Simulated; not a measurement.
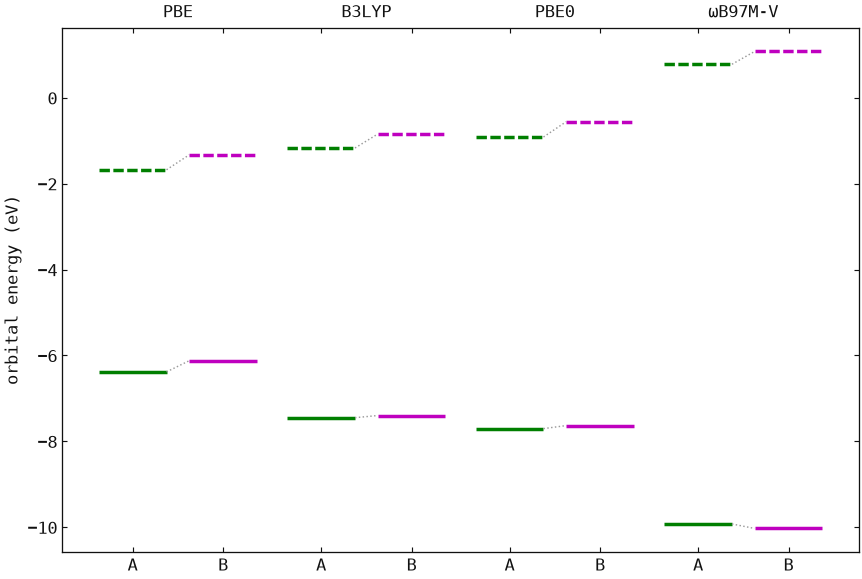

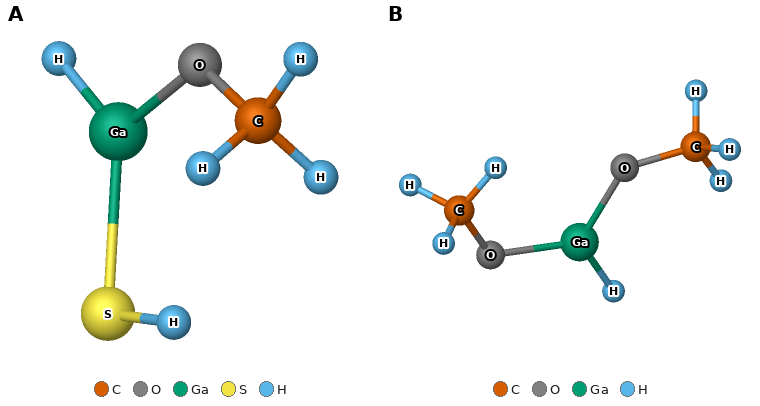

One change: A, CH₅GaOS (SMILES C[O][GaH][SH]), becomes B, C₂H₇GaO₂ (SMILES C[O][GaH][O]C). SH on Ga is replaced by CH₃O (bound through O). HOMO (solid) and LUMO (dashed) computed in def2-TZVPP at PBE0-D4/def2-TZVP geometries, both minima by their frequencies, gas phase. Empty levels above zero depend strongly on the basis.

Q: What does the change do to HOMO and LUMO?

A: PBE: the HOMO rises by 0.26 eV, the LUMO rises by 0.35 eV, and the separation goes from 4.71 to 4.79 eV. B3LYP: the HOMO rises by 0.05 eV, the LUMO rises by 0.32 eV, and the separation goes from 6.28 to 6.55 eV. PBE0: the HOMO rises by 0.07 eV, the LUMO rises by 0.36 eV, and the separation goes from 6.79 to 7.08 eV. ωB97M-V: the HOMO falls by 0.10 eV, the LUMO rises by 0.30 eV, and the separation goes from 10.71 to 11.11 eV.

Q: Do the functionals agree on the effect?

A: Not on every direction; the HOMO shift lies between −0.10 and 0.26 eV and the LUMO shift between 0.30 and 0.36 eV, while the separations themselves differ by up to 6.3 eV between functionals.

Note: one conformer of each flexible molecule.
